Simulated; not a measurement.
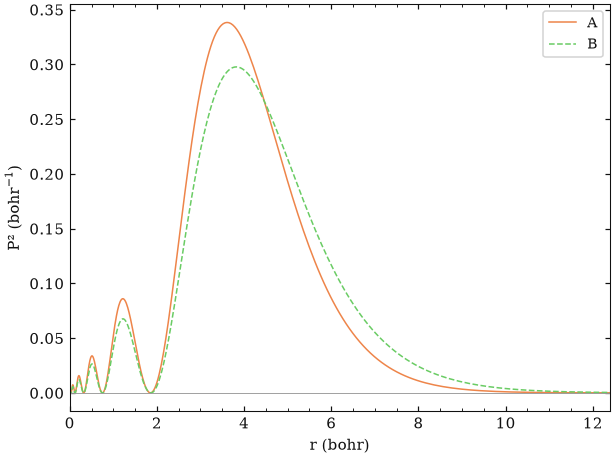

Two charge states of lanthanum were computed: La in [Xe] 5d1 6s2; La⁺ in [Xe] 5d1 6s1. Method: scalar-relativistic Kohn-Sham, PBE, spin-unpolarised, spherical densities, finite nucleus; computed with the in-house radial solver.

The plot shows P² of the 6s orbital in both runs (large components where relativistic).

Assign A and B.

Answer. A is La⁺ in [Xe] 5d1 6s1 (⟨r⟩ = 4.05 bohr, eigenvalue −8.34 eV); B is La in [Xe] 5d1 6s2 (⟨r⟩ = 4.42 bohr, eigenvalue −3.68 eV). Fewer electrons screen less, so the orbital shrinks.

Timing: two timed runs behind this took 0.12 s of wall time each, on one thread (processor not recorded).
